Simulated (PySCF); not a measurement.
# CHF$_{3}$···C$_{2}$H$_{6}$S: what the fields show

| atom | x (Å) | y (Å) | z (Å) |
| --- | --- | --- | --- |
| F | -1.4920 | -0.4959 | -0.2870 |
| C | -0.2454 | -0.1798 | 0.0888 |
| F | 0.5632 | -0.3616 | -0.9535 |
| F | -0.2291 | 1.1145 | 0.4146 |
| H | 0.0552 | -0.7999 | 0.9474 |
| C | -1.7769 | -0.5994 | 3.4217 |
| S | -0.6672 | -1.9970 | 3.1448 |
| C | -1.8032 | -3.1099 | 2.2889 |
| H | -1.1976 | 0.1858 | 3.9236 |
| H | -2.6185 | -0.8874 | 4.0667 |
| H | -2.1642 | -0.2022 | 2.4725 |
| H | -1.2449 | -4.0218 | 2.0415 |
| H | -2.1780 | -2.6579 | 1.3597 |
| H | -2.6503 | -3.3784 | 2.9356 |

Geometry: PBE0-D3(BJ)/def2-SVPD.

Computed with PySCF 2.14.0, wB97M-D3(BJ)/def2-SVPD, SCF density, gas phase.

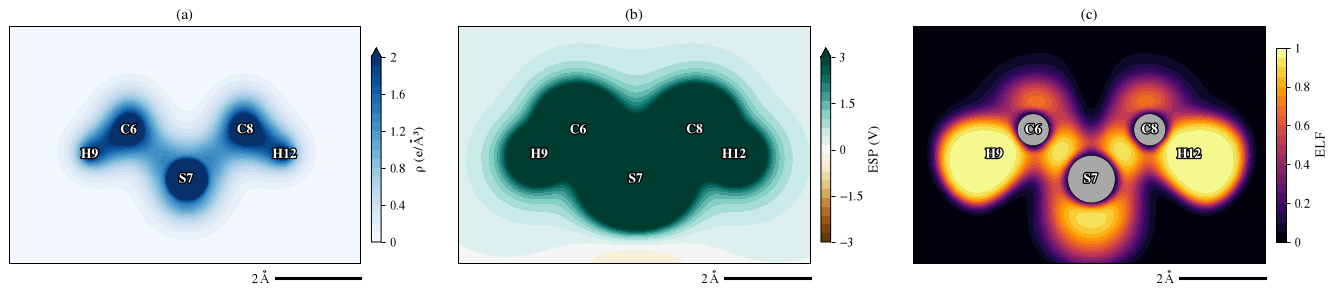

Figure 1. (a) electron density; (b) electrostatic potential; (c) electron localisation function on the plane of atoms S7, C8 and H12. Grey discs cover the atomic cores in the ELF map.

Q: What does the map show?

A: The plane passes through C, S and H nuclei.
C–S (1.81 Å): ρ is about 1.3 e/Å³ halfway; the ELF peaks at about 0.95 between the atoms: a shared electron pair.
C–H (1.10 Å): the density is about 1.9 e/Å³ at the midpoint; the ELF climbs to about 1 towards the hydrogen, as it does in any bond to H: a covalent bond by its length.
The ELF also peaks beside S7, away from the bonds: lone-pair regions.
Outside the dense part of the complex the potential is most negative (−0.4 V) near S7.

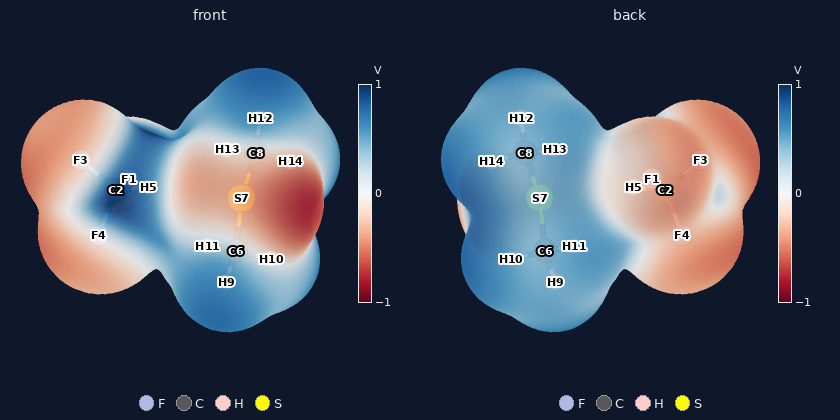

Figure 2. The electrostatic potential painted on the density surface at 0.001 e/bohr³, seen from the front and from behind; red is negative and blue positive.

Q: Where is the surface potential most negative and most positive?

A: The most negative region (about −0.7 V, or −16 kcal/mol for a unit charge) lies over S7, the most positive (about +0.9 V, or +21 kcal/mol for a unit charge) over C2.

Q: How polar is the complex by this calculation?

A: Its dipole moment is 2.05 D.

A run of the PySCF calculation behind this (14 atoms in its input) took 85 s of wall time on one thread of Arm Neoverse V2, with a peak memory of 0.83 GiB. The host was shared, so the time is rough.
